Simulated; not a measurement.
# What a change does: single-point calculation on C$_{6}$H$_{4}$F$_{3}$

System: C$_{6}$H$_{4}$F$_{3}$, charge +1, SMILES FC1=CC[CH+]C(F)=C1F.
Method of run 1: RKS r2SCAN-D4/def2-TZVPP.

The geometry comes from this level: PBE0-D4/def2-TZVP. Text and figures count atoms from 1; the logs count them from 0 in places.

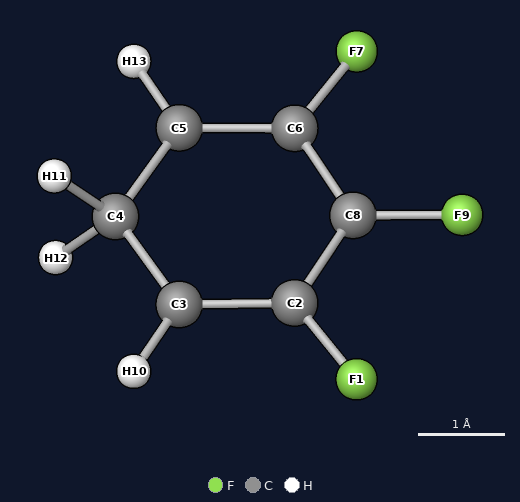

The input geometry (ball-and-stick view, seen at a tilt; atoms are numbered from 1 in the order of the input).

Input, run 1:
```yaml
crystal:
  periodic: [false, false, false]
  atoms:
    - { symbol: F, position_ang: [-0.10526632, 2.41875482, -0.04571547] }
    - { symbol: C, position_ang: [-0.43986606, 1.15597116, -0.07459274] }
    - { symbol: C, position_ang: [-1.71463771, 0.73080388, -0.24071541] }
    - { symbol: C, position_ang: [-2.01626399, -0.69624278, -0.26304554] }
    - { symbol: C, position_ang: [-0.91443615, -1.63871258, -0.10284117] }
    - { symbol: C, position_ang: [0.35126996, -1.18670187, 0.0617217] }
    - { symbol: F, position_ang: [1.37982432, -1.9788213, 0.21016775] }
    - { symbol: C, position_ang: [0.5968359, 0.20599852, 0.07689339] }
    - { symbol: F, position_ang: [1.79783638, 0.62069159, 0.23341262] }
    - { symbol: H, position_ang: [-2.51611086, 1.45255054, -0.35798584] }
    - { symbol: H, position_ang: [-2.56854853, -0.93679389, -1.19179254] }
    - { symbol: H, position_ang: [-2.7945876, -0.91508596, 0.49316876] }
    - { symbol: H, position_ang: [-1.11193933, -2.70541213, -0.11604552] }
total_charge: 1
basis:
  gaussian: { orbitals: def2-TZVPP }
hamiltonian:
  xc: r2scan
  dispersion: d4
```

Command:
```bash
dft run input.yaml --threads 4 --pin off --max-ram 10240MiB --backend cpu --events-out ev --progress --plain --runs-dir out
```

Hardware: 4 threads of Intel Xeon @ 2.50GHz (Skylake/Cascade Lake), 189 GiB of memory available, shared host.

Output (run 1):
```
Engine: dft, x86_64-unknown-linux-gnu
Functional definition: r2SCAN
  parameter k0 = 0.174
  parameter k1 = 0.065
  parameter a1 = 4.9479
  exchange = r2scan_x(k0 = k0, k1 = k1, a1 = a1)
  correlation = r2scan_c
1784 factors; their error is unknown
mean field evaluation 1: about -14415.9186 eV, gradient 7.6e1 eV
mean field evaluation 2: about -14411.5672 eV, gradient 8.4e1 eV
mean field evaluation 4: about -14427.3748 eV, gradient 9.1e0 eV
mean field evaluation 8: about -14427.6179 eV, gradient 3.6e-1 eV
mean field evaluation 16: about -14427.5671 eV, gradient 1.9e-3 eV
mean field -14427.56708824 eV, -530.2033111366 hartree, gradient 4.1e-5 eV, S^2 0.000000; 0 other end points of the search recorded, 0 dependent functions left out
reference -14427.56709851 eV, -530.2033115141 hartree; 33, 33 occupied and 302, 302 virtual orbitals, 1784 factors
Total energy: -14427.64702066 eV, -530.2062485990 hartree
```

For run 2 the input was changed thus:
```diff
-  xc: r2scan
+  xc: pbe
```

What does this change do to the results?

The total energies belong to different methods, so their difference says nothing on which is more stable or more accurate. The functional changes from r2SCAN to PBE.

Output (run 2):
```
Engine: dft, x86_64-unknown-linux-gnu
Functional definition: PBE
  parameter kappa = 0.804
  parameter beta = 0.06672455060314922
  exchange = pbe_x(kappa = kappa, mu = beta*pi^2/3)
  correlation = pbe_c(beta = beta)
1784 factors; their error is unknown
mean field evaluation 1: about -14404.3370 eV, gradient 8.4e1 eV
mean field evaluation 2: about -14391.6064 eV, gradient 1.1e2 eV
mean field evaluation 4: about -14418.4995 eV, gradient 1.4e1 eV
mean field evaluation 8: about -14419.0164 eV, gradient 3.1e-1 eV
mean field evaluation 16: about -14418.9679 eV, gradient 1.9e-2 eV
mean field -14418.96786713 eV, -529.8872955897 hartree, gradient 4.5e-5 eV, S^2 0.000000; 0 other end points of the search recorded, 0 dependent functions left out
reference -14418.96790269 eV, -529.8872968966 hartree; 33, 33 occupied and 302, 302 virtual orbitals, 1784 factors
Total energy: -14419.28102954 eV, -529.8988040958 hartree
```

The two runs side by side:

| quantity | run 1 | run 2 |
| --- | --- | --- |
| outcome | converged | converged |
| total energy (hartree) | −530.206249 | −529.898804 |
| basis functions | 335 | 335 |
| wall time (shared host) | 12 s | 9.7 s |
